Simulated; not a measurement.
# Structure of SrHfO₃

SrHfO₃ (space group I4/mcm, No. 140), a = 5.654 Å and c = 8.207 Å. The picture shows the structure after relaxing cell and atoms with LDA.

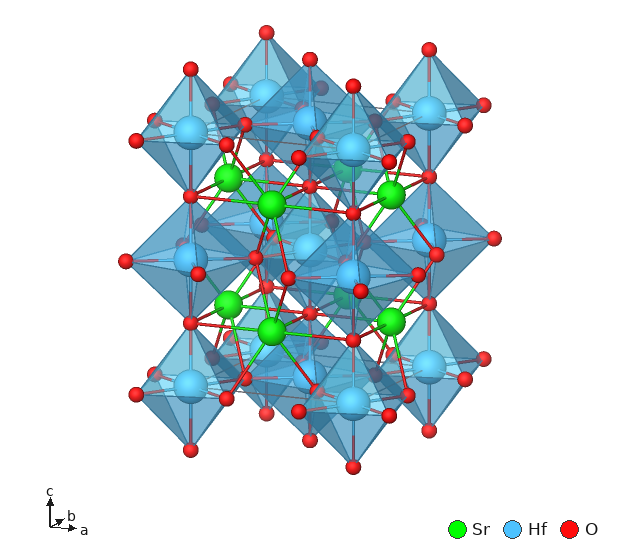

The Hf atoms sit inside the shaded polyhedra. Thin lines mark the conventional cell. Atoms beyond the cell are drawn where they complete the neighbours of those inside.

Each Sr has eight O neighbours, four at 2.55 Å and four at 2.83 Å. Each Hf has six O neighbours, 2.05–2.06 Å away, at the corners of a regular octahedron. The HfO₆ octahedra share corners with one another. The bonds link all atoms into one three-dimensional net.

With 4 formula units in a cell of 262.3 Å³ the density is 7.95 g/cm³. The structure was constructed for the calculation and doesn't come from an experiment.

Run time: 6.2 s on 8 threads of Arm Neoverse V2, shared host (cell relaxation, LDA, SrHfO3, 10 atoms, k-mesh 6×6×6, cutoff 420 eV).
